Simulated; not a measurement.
# Calculations on CH9GeN

### Relaxation

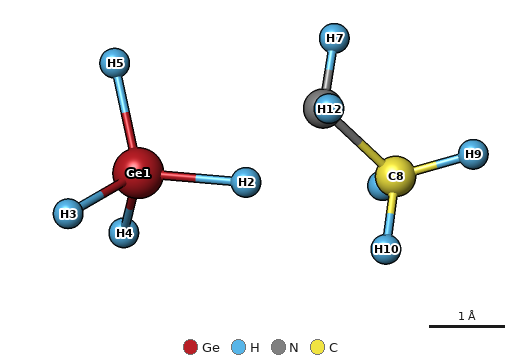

Starting structure of CH₉GeN. The picture is a ball-and-stick view, seen at a tilt.

The run was meant to prepare an end point of a later path (reaction) calculation, from a guessed geometry; whether the relaxed structure still is that end point isn't judged here.

The calculation used RKS PBE0/def2-mTZVP.

The input:
```yaml
crystal:
  periodic: [false, false, false]
  atoms:
    - { symbol: Ge, position_ang: [0.461203, -0.004809, -0.242374] }
    - { symbol: H, position_ang: [0.248903, -0.246993, 1.269691] }
    - { symbol: H, position_ang: [1.975523, -0.045168, -0.531331] }
    - { symbol: H, position_ang: [-0.092394, 1.359675, -0.658699] }
    - { symbol: H, position_ang: [-0.21804, -1.137109, -1.024309] }
    - { symbol: "N", position_ang: [-2.331938, -0.044597, 1.128362] }
    - { symbol: H, position_ang: [-3.074144, -0.690044, 0.873936] }
    - { symbol: C, position_ang: [-2.815102, 0.973097, 2.046786] }
    - { symbol: H, position_ang: [-3.320934, 0.588921, 2.94295] }
    - { symbol: H, position_ang: [-1.967485, 1.583401, 2.375273] }
    - { symbol: H, position_ang: [-3.510191, 1.643426, 1.534514] }
    - { symbol: H, position_ang: [-1.567401, -0.582299, 1.574802] }
basis:
  gaussian: { orbitals: def2-mTZVP }
hamiltonian:
  xc: pbe0
relax:
  f_tol: 0.03
  max_steps: 50
output:
  orbitals: {}
```

Command:
```bash
dft run input.yaml --threads 2 --pin off --max-ram 3072MiB --backend cpu --events-out ev --progress --plain --runs-dir out
```

Q: What does the optimiser find from here?

A: The energy falls by 3.46 kcal/mol in 13 geometry steps. The largest force component goes from 1 to 0.019 eV/Å. The atom that moves furthest after the best rigid fit is H12 (0.88 Å). Largest moves by element: H 0.88 Å, N 0.31 Å, C 0.15 Å, Ge 0.10 Å. Some distances before and after: N6–H12 1.036 → 1.015 Å, Ge1–H2 1.546 → 1.535 Å, Ge1–H3 1.542 → 1.548 Å, Ge1–H4 1.530 → 1.535 Å. Among the angles between lasting bonds that change: H2–Ge1–H5 108.8° → 111.3°, H7–N6–H12 108.5° → 106.4°. The run took 38 s on 2 threads of Arm Neoverse V1, on a shared host, peak memory 0.21 GiB.

The structure at the end:

```xyz
12

Ge    0.4295    0.0835   -0.2046
H     0.7360   -0.0709    1.2912
H     1.7754    0.3020   -0.9378
H    -0.4454    1.3167   -0.4676
H    -0.2112   -1.1877   -0.7770
N    -2.3016   -0.2905    1.3167
H    -3.0307   -0.5898    0.6776
C    -2.6820    0.9526    1.9712
H    -3.6230    0.9147    2.5387
H    -1.8880    1.2561    2.6576
H    -2.7728    1.7429    1.2219
H    -2.1983   -1.0320    2.0017
```

After the run, drawn alike:

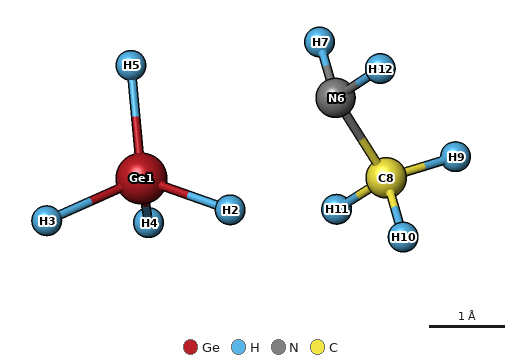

### Relaxation

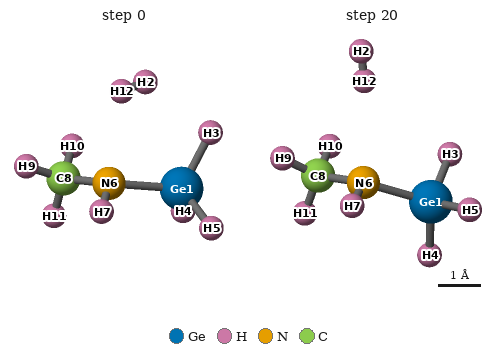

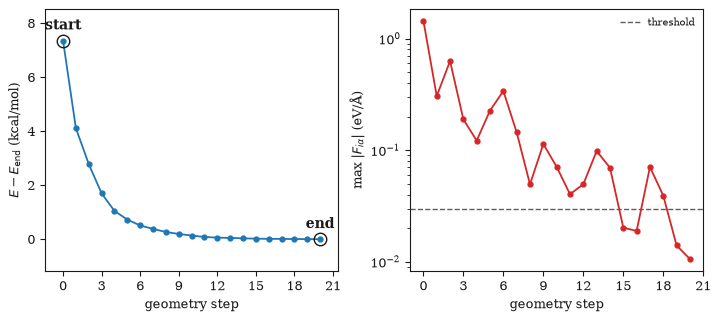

First and last geometry of a relaxation of CH9GeN, with the history of the run. The picture is a ball-and-stick view, seen face on.

The run was meant to prepare an end point of a later path (reaction) calculation, from a guessed geometry; whether the relaxed structure still is that end point isn't judged here.

Level of theory: RKS PBE0/def2-mTZVP.

The input:
```yaml
crystal:
  periodic: [false, false, false]
  atoms:
    - { symbol: Ge, position_ang: [-0.572363, 0.088978, -0.319118] }
    - { symbol: H, position_ang: [0.369411, -0.17633, 2.26808] }
    - { symbol: H, position_ang: [0.829348, -0.100635, 0.28311] }
    - { symbol: H, position_ang: [-0.656927, 1.518575, -0.898396] }
    - { symbol: H, position_ang: [-0.79777, -0.952997, -1.429832] }
    - { symbol: "N", position_ang: [-1.923152, -0.217491, 0.959041] }
    - { symbol: H, position_ang: [-2.616389, -0.869296, 0.615598] }
    - { symbol: C, position_ang: [-2.52823, 0.897793, 1.665438] }
    - { symbol: H, position_ang: [-3.107004, 0.52915, 2.519182] }
    - { symbol: H, position_ang: [-1.748522, 1.546293, 2.072279] }
    - { symbol: H, position_ang: [-3.194353, 1.528675, 1.058098] }
    - { symbol: H, position_ang: [-0.266051, -0.395214, 2.496119] }
basis:
  gaussian: { orbitals: def2-mTZVP }
hamiltonian:
  xc: pbe0
relax:
  f_tol: 0.03
  max_steps: 50
```

Command:
```bash
dft run input.yaml --threads 2 --pin off --max-ram 3072MiB --backend cpu --events-out ev --progress --plain --runs-dir out
```

Did the run converge, and what did it change?

It converged. After 20 geometry steps the energy has fallen by 7.36 kcal/mol. Largest force component: 1.4 eV/Å at the start, 0.011 eV/Å at the end. The forces were under the threshold at step 15 (counted from 0), but the run went on from there. The largest move after the best rigid fit is that of H2, 1.61 Å. By element the largest moves are H 1.61 Å, Ge 0.39 Å, C 0.24 Å, N 0.23 Å. Among the contacts that change: Ge1–N6 1.885 → 1.844 Å, H2–H12 0.710 → 0.748 Å, Ge1–H4 1.545 → 1.550 Å. Among the angles between lasting bonds that change: H3–Ge1–N6 111.6° → 107.1°, Ge1–N6–C8 120.2° → 118.1°. Among other motions, groups turn about Ge1–N6 by about 35°. The run took 57 s on 2 threads of Arm Neoverse V1, with other jobs on the host, peak memory 0.21 GiB.

### Path

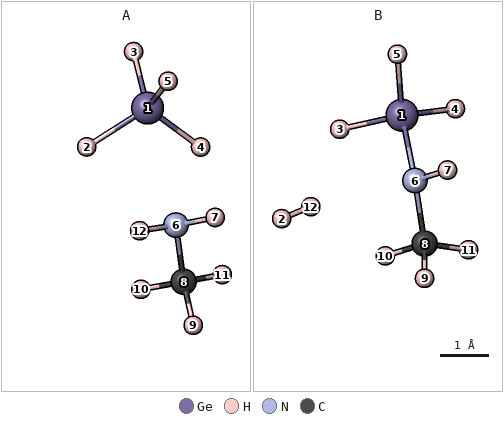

The two relaxed end points of a path for CH9GeN, made up at the start of GeH₄ and CH$_{5}$N. Style: ball-and-stick. Shown from a free direction.

Theory: RKS PBE0/def2-mTZVP.

Set-up: 7 movable images; climbing image; force threshold 0.05 eV/Å; iteration limit 60.

Start:
```xyz
12

Ge    0.4263    0.0817   -0.2094
H     0.7365   -0.0739    1.2856
H     1.7705    0.2987   -0.9460
H    -0.4477    1.3161   -0.4694
H    -0.2177   -1.1884   -0.7807
N    -2.3014   -0.2894    1.3189
H    -3.0326   -0.5874    0.6816
C    -2.6784    0.9539    1.9750
H    -3.6180    0.9170    2.5450
H    -1.8822    1.2560    2.6595
H    -2.7700    1.7447    1.2263
H    -2.1974   -1.0314    2.0032
```

End:
```xyz
12

Ge   -0.5434    0.3757   -0.5211
H    -0.5296   -1.7653    3.3310
H     0.7339    0.8184    0.2131
H    -0.9642    1.5020   -1.5001
H    -0.3161   -0.9267   -1.3049
N    -1.8114    0.0155    0.7687
H    -2.5917   -0.5246    0.4141
C    -2.2656    1.1124    1.6053
H    -2.8956    0.7330    2.4154
H    -1.4047    1.5951    2.0768
H    -2.8327    1.8934    1.0763
H    -0.7910   -1.4314    2.7149
```

### Predict the minimum-energy path and its barrier.

Forward barrier 206.8 kJ/mol, backward barrier 167.7 kJ/mol, with image 3 at the top; the reaction energy is +39.2 kJ/mol. Breaking: Ge1–H2 (1.53 → 2.17 at the top → 4.41 Å), N6–H12 (1.01 → 1.17 at the top → 2.63 Å). Forming: Ge1–N6 (3.15 → 1.98 at the top → 1.84 Å), H2–H12 (3.17 → 1.21 at the top → 0.75 Å). The band is converged.

Energies of the converged images:

| image | path (Å) | E (kJ/mol) |
| --- | --- | --- |
| 0 | 0.00 | 0.0 |
| 1 | 1.23 | 7.4 |
| 2 | 2.47 | 76.2 |
| 3 | 3.70 | 206.8 |
| 4 | 4.39 | 89.5 |
| 5 | 5.08 | 46.9 |
| 6 | 5.77 | 40.2 |
| 7 | 6.46 | 39.4 |
| 8 | 7.15 | 39.2 |

The geometry at the top of the path:

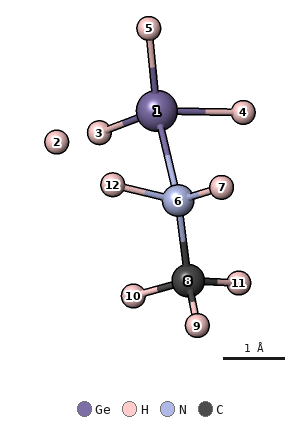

Limits of the set-up: the start holds two separate molecules, 2.9 Å apart at their closest, whose relative position is a soft coordinate and is computed without a dispersion correction.
